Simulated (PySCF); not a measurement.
# How the numerical set-up moves the result for RbCd (quartet)

The method stays; parts of the set-up, such as the basis or the Hamiltonian, are changed.

Method: each script names its method and basis; program: PySCF 2.14.0.

8 further runs of the same task are left out: 1 for a known fault of the program, 5 that didn't finish, 2 set aside as unsound or not needed.

### 1 Where the work starts

RbCd (quartet): 2 atoms, charge 0, spin multiplicity 4.

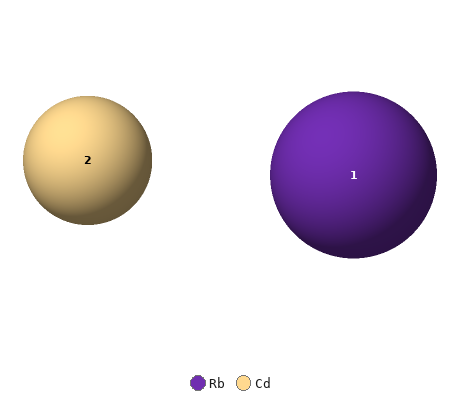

As it starts; rubidium purple, cadmium orange; atoms are numbered from 1 in the order of the file.

### 2 The run that the others are compared with

Input file input.py:

```python
from pyscf import gto, scf, mp

mol = gto.M(
    atom='Rb 0 0 0; Cd 0 0 3.287',
    basis='crenbl',
    ecp={'Rb': 'crenbl', 'Cd': 'crenbl'},
    charge=0,
    spin=3,
    verbose=4,
)
mf = scf.UHF(mol)
mf.kernel()
mp.MP2(mf).kernel()
mf.dip_moment()
print('orbital energies (hartree):', [e[max(0, n-3):n+3].round(4) for e, n in zip(mf.mo_energy, mol.nelec)])
```

Run with:

```console
> python input.py
```

The log of this run is left out.

It gives: E(SCF) = -189.609203 Eh, 12 cycles, E(MP2) − E(SCF) = -0.24490 Eh, ⟨S²⟩ = 3.754, μ = 5.79 D (of the SCF density).

The bond length is a typed value, not an optimised one. The quartet is typed in the script; nothing here shows that it is the ground state.

### 3 Sbkjc

Edit 1 changes basis set: crenbl → sbkjc. The core potential changes with it: totals don't compare.

Edit input.py of step 2 so:

```diff
@@ -4,4 +4,4 @@
     atom='Rb 0 0 0; Cd 0 0 3.287',
-    basis='crenbl',
-    ecp={'Rb': 'crenbl', 'Cd': 'crenbl'},
+    basis='sbkjc',
+    ecp={'Rb': 'sbkjc', 'Cd': 'sbkjc'},
     charge=0,
```

Run with:

```console
> python input.py
```

Output:

```text
PySCF version 2.14.0

[INPUT] verbose = 4
[INPUT] num. atoms = 2
[INPUT] num. electrons = 21
[INPUT] charge = 0
[INPUT] spin (= nelec alpha-beta = 2S) = 3
[INPUT] symmetry False subgroup None
[INPUT] Mole.unit = angstrom
[INPUT] Symbol           X                Y                Z      unit          X                Y                Z       unit  Magmom
[INPUT]  1 Rb     0.000000000000   0.000000000000   0.000000000000 AA    0.000000000000   0.000000000000   0.000000000000 Bohr   0.0
[INPUT]  2 Cd     0.000000000000   0.000000000000   3.287000000000 AA    0.000000000000   0.000000000000   6.211529771445 Bohr   0.0

nuclear repulsion = 3.21981874609066
number of shells = 15
number of NR pGTOs = 73
number of NR cGTOs = 39
basis = sbkjc
ecp = {'Rb': 'sbkjc', 'Cd': 'sbkjc'}

******** <class 'pyscf.scf.uhf.UHF'> ********
method = UHF
initial guess = minao
damping factor = 0
level_shift factor = 0
DIIS = <class 'pyscf.scf.diis.CDIIS'>
diis_start_cycle = 1
diis_space = 8
diis_damp = 0
SCF conv_tol = 1e-09
SCF conv_tol_grad = None
SCF max_cycles = 50
direct_scf = True
direct_scf_tol = 1e-13
number electrons alpha = 12  beta = 9
Set gradient conv threshold to 3.16228e-05
init E= -138.094916316465
[... the frontier-level lines of each cycle are left out ...]

cycle= 1 E= -128.403322648805  delta_E= 9.69  |g|= 5.52  |ddm|= 17.3

cycle= 2 E= -156.270747260082  delta_E= -27.9  |g|= 5.45  |ddm|= 17.7

cycle= 3 E= -163.8486809288  delta_E= -7.58  |g|= 2.55  |ddm|= 4.05
cycle= 4 E= -165.813389673981  delta_E= -1.96  |g|= 0.555  |ddm|= 2.59
cycle= 5 E= -166.026717154521  delta_E= -0.213  |g|= 0.0763  |ddm|= 1.19
cycle= 6 E= -166.037920005746  delta_E= -0.0112  |g|= 0.0286  |ddm|= 0.21
cycle= 7 E= -166.040107985914  delta_E= -0.00219  |g|= 0.0197  |ddm|= 0.11
cycle= 8 E= -166.040370119775  delta_E= -0.000262  |g|= 0.00286  |ddm|= 0.0303
cycle= 9 E= -166.040401473563  delta_E= -3.14e-05  |g|= 0.00134  |ddm|= 0.0177
cycle= 10 E= -166.040403936928  delta_E= -2.46e-06  |g|= 0.000161  |ddm|= 0.00609
cycle= 11 E= -166.040404029007  delta_E= -9.21e-08  |g|= 3.75e-05  |ddm|= 0.000959
cycle= 12 E= -166.040404032583  delta_E= -3.58e-09  |g|= 9.8e-06  |ddm|= 0.000153
cycle= 13 E= -166.040404032834  delta_E= -2.5e-10  |g|= 2.43e-06  |ddm|= 3.71e-05
Extra cycle  E= -166.040404032844  delta_E= -1.05e-11  |g|= 1.29e-06  |ddm|= 5.35e-06
converged SCF energy = -166.040404032844  <S^2> = 3.7540416  2S+1 = 4.0020203

******** <class 'pyscf.mp.ump2.UMP2'> ********
nocc = (np.int64(12), np.int64(9)), nmo = (39, 39)
E(UMP2) = -166.221077043075  E_corr = -0.180673010231422
E(SCS-UMP2) = -166.204739019058  E_corr = -0.164334986213939
E_corr(same-spin) = -0.060545337765885
E_corr(oppo-spin) = -0.120127672465537
Dipole moment(X, Y, Z, Debye): -0.00000, -0.00000, -10.48380
orbital energies (hartree): [array([-0.3525, -0.1444, -0.1444, -0.0231,  0.0264,  0.0264]), array([-0.7222, -0.7122, -0.7122, -0.0181,  0.0174,  0.0219])]
```

It took 1.6 s on 1 thread, shared host.

Result: E(SCF) = -166.040404 Eh, 13 cycles, E(MP2) − E(SCF) = -0.18067 Eh, ⟨S²⟩ = 3.754, μ = 10.48 D (of the SCF density).

The dipole jumps, so this run has probably reached another unrestricted solution.

### 4 Lanl2dz

Edit 2 changes basis set: crenbl → lanl2dz. The core potential changes with it: totals don't compare.

Edit input.py of step 2 so:

```diff
@@ -4,4 +4,4 @@
     atom='Rb 0 0 0; Cd 0 0 3.287',
-    basis='crenbl',
-    ecp={'Rb': 'crenbl', 'Cd': 'crenbl'},
+    basis='lanl2dz',
+    ecp={'Rb': 'lanl2dz', 'Cd': 'lanl2dz'},
     charge=0,
```

Run with:

```console
> python input.py
```

Output:

```text
[... 13 set-up lines left out, the same as in an earlier log ...]
nuclear repulsion = 17.3870212288896
number of shells = 11
number of NR pGTOs = 55
number of NR cGTOs = 30
basis = lanl2dz
ecp = {'Rb': 'lanl2dz', 'Cd': 'lanl2dz'}
[... 17 set-up lines left out, the same as in an earlier log ...]
init E= -68.0677771389733

[... the frontier-level lines of each cycle are left out ...]

cycle= 1 E= -69.7667699791821  delta_E= -1.7  |g|= 0.555  |ddm|= 2.61

cycle= 2 E= -70.0180655622524  delta_E= -0.251  |g|= 0.215  |ddm|= 1.67
cycle= 3 E= -70.0481493428761  delta_E= -0.0301  |g|= 0.0301  |ddm|= 0.315
cycle= 4 E= -70.0506251381416  delta_E= -0.00248  |g|= 0.00694  |ddm|= 0.208
cycle= 5 E= -70.0507482455576  delta_E= -0.000123  |g|= 0.00225  |ddm|= 0.0264
cycle= 6 E= -70.0507732281528  delta_E= -2.5e-05  |g|= 0.000704  |ddm|= 0.0159
cycle= 7 E= -70.0507775483993  delta_E= -4.32e-06  |g|= 0.000348  |ddm|= 0.00538
cycle= 8 E= -70.0507796036279  delta_E= -2.06e-06  |g|= 0.000196  |ddm|= 0.00474
cycle= 9 E= -70.0507803698687  delta_E= -7.66e-07  |g|= 5.43e-05  |ddm|= 0.00435
cycle= 10 E= -70.0507804215586  delta_E= -5.17e-08  |g|= 1.84e-05  |ddm|= 0.00134
cycle= 11 E= -70.0507804236012  delta_E= -2.04e-09  |g|= 4.88e-06  |ddm|= 0.00024
cycle= 12 E= -70.0507804238031  delta_E= -2.02e-10  |g|= 1.02e-06  |ddm|= 9.19e-05
Extra cycle  E= -70.0507804238071  delta_E= -4.04e-12  |g|= 5.32e-07  |ddm|= 6.45e-06
converged SCF energy = -70.0507804238071  <S^2> = 3.7547323  2S+1 = 4.0023654

******** <class 'pyscf.mp.ump2.UMP2'> ********
nocc = (np.int64(12), np.int64(9)), nmo = (30, 30)
E(UMP2) = -70.1078506268296  E_corr = -0.057070203022482
E(SCS-UMP2) = -70.1013607719167  E_corr = -0.0505803481096225
E_corr(same-spin) = -0.0206583409815644
E_corr(oppo-spin) = -0.0364118620409175
Dipole moment(X, Y, Z, Debye):  0.00000,  0.00000, -6.05845
orbital energies (hartree): [array([-0.3778, -0.1705, -0.153 , -0.0009,  0.0013,  0.0203]), array([-0.7479, -0.7458, -0.7438, -0.0161,  0.0085,  0.0187])]
```

Run time: 1.4 s. Hardware: 1 thread, shared host.

This run: E(SCF) = -70.050780 Eh, 12 cycles, E(MP2) − E(SCF) = -0.05707 Eh, ⟨S²⟩ = 3.755, μ = 6.06 D (of the SCF density).

### 5 Def2-svp

Edit 3 changes basis set: crenbl → def2-svp. The core potential changes with it: totals don't compare.

Edit input.py of step 2 so:

```diff
@@ -4,4 +4,4 @@
     atom='Rb 0 0 0; Cd 0 0 3.287',
-    basis='crenbl',
-    ecp={'Rb': 'crenbl', 'Cd': 'crenbl'},
+    basis='def2-svp',
+    ecp={'Rb': 'def2-svp', 'Cd': 'def2-svp'},
     charge=0,
```

Run with:

```console
> python input.py
```

Output:

```text
[... 4 set-up lines left out, the same as in an earlier log ...]
[INPUT] num. electrons = 29
[... 8 set-up lines left out, the same as in an earlier log ...]
nuclear repulsion = 28.9783687148159
number of shells = 21
number of NR pGTOs = 92
number of NR cGTOs = 55
basis = def2-svp
ecp = {'Rb': 'def2-svp', 'Cd': 'def2-svp'}
[... 15 set-up lines left out, the same as in an earlier log ...]
number electrons alpha = 16  beta = 13
[... 1 set-up line left out, the same as in an earlier log ...]
init E= -173.025504730761

[... the frontier-level lines of each cycle are left out ...]

cycle= 1 E= -190.01772545307  delta_E=  -17  |g|= 0.993  |ddm|= 2.81
cycle= 2 E= -190.402344860364  delta_E= -0.385  |g|= 0.611  |ddm|= 2.23
cycle= 3 E= -190.54076260555  delta_E= -0.138  |g|= 0.0365  |ddm|= 0.554
cycle= 4 E= -190.54342110994  delta_E= -0.00266  |g|= 0.0121  |ddm|= 0.171
cycle= 5 E= -190.543898159111  delta_E= -0.000477  |g|= 0.00462  |ddm|= 0.0927
cycle= 6 E= -190.543959994375  delta_E= -6.18e-05  |g|= 0.00182  |ddm|= 0.0306
cycle= 7 E= -190.5439806887  delta_E= -2.07e-05  |g|= 0.000702  |ddm|= 0.0208
cycle= 8 E= -190.543983537275  delta_E= -2.85e-06  |g|= 0.000231  |ddm|= 0.00784
cycle= 9 E= -190.543983901514  delta_E= -3.64e-07  |g|= 6.08e-05  |ddm|= 0.0038
cycle= 10 E= -190.54398393136  delta_E= -2.98e-08  |g|= 1.98e-05  |ddm|= 0.00134
cycle= 11 E= -190.543983933935  delta_E= -2.57e-09  |g|= 7.08e-06  |ddm|= 0.000364
cycle= 12 E= -190.543983934294  delta_E= -3.59e-10  |g|= 3.76e-06  |ddm|= 0.000101
Extra cycle  E= -190.543983934375  delta_E= -8.08e-11  |g|= 2.88e-06  |ddm|= 2.54e-05
converged SCF energy = -190.543983934375  <S^2> = 3.7540953  2S+1 = 4.0020471

******** <class 'pyscf.mp.ump2.UMP2'> ********
nocc = (np.int64(16), np.int64(13)), nmo = (55, 55)
E(UMP2) = -190.931546421878  E_corr = -0.38756248750344
E(SCS-UMP2) = -190.884227249534  E_corr = -0.340243315159426
E_corr(same-spin) = -0.144036542128502
E_corr(oppo-spin) = -0.243525945374938
Dipole moment(X, Y, Z, Debye):  0.00000, -0.00000, -6.42043
orbital energies (hartree): [array([-0.3785, -0.1659, -0.1541, -0.002 ,  0.0039,  0.0271]), array([-0.7546, -0.7517, -0.7503, -0.0192,  0.0083,  0.0312])]
```

It took 1.9 s on 1 thread, shared host.

This run: E(SCF) = -190.543984 Eh, 12 cycles, E(MP2) − E(SCF) = -0.38756 Eh, ⟨S²⟩ = 3.754, μ = 6.42 D (of the SCF density).

### 6 Side by side

```csv
run,E(SCF) (hartree),from base (eV),cycles,"gap, α spin (eV)",SCF dipole (D),functions,after the SCF
base,-189.609203,0,12,4.11,5.79,60,MP2 correlation -6.664 eV
sbkjc,-166.040404,not comparable,13,3.30,10.48,39,MP2 correlation -4.916 eV
lanl2dz,-70.050780,not comparable,12,4.14,6.06,30,MP2 correlation -1.553 eV
def2-svp,-190.543984,not comparable,12,4.14,6.42,55,MP2 correlation -10.546 eV
```

Wall time on 1 thread, shared host, start-up included: base 2.2 s; sbkjc 1.6 s; lanl2dz 1.4 s; def2-svp 1.9 s.

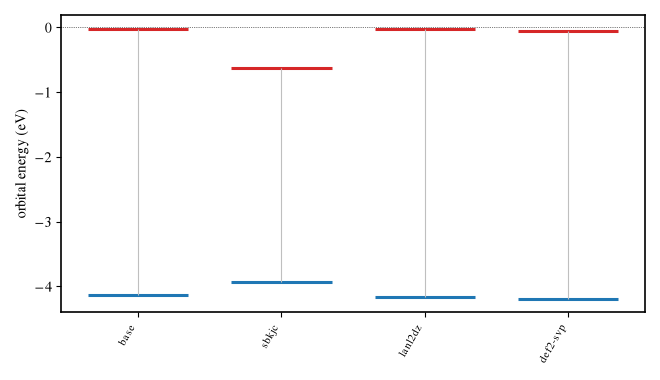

Highest filled (blue) and lowest empty (red) level of each run. Open-shell runs show the α spin alone.

In words: Total energies from different bases, Hamiltonians or methods carry different errors, so properties are taken as differences within one set-up.
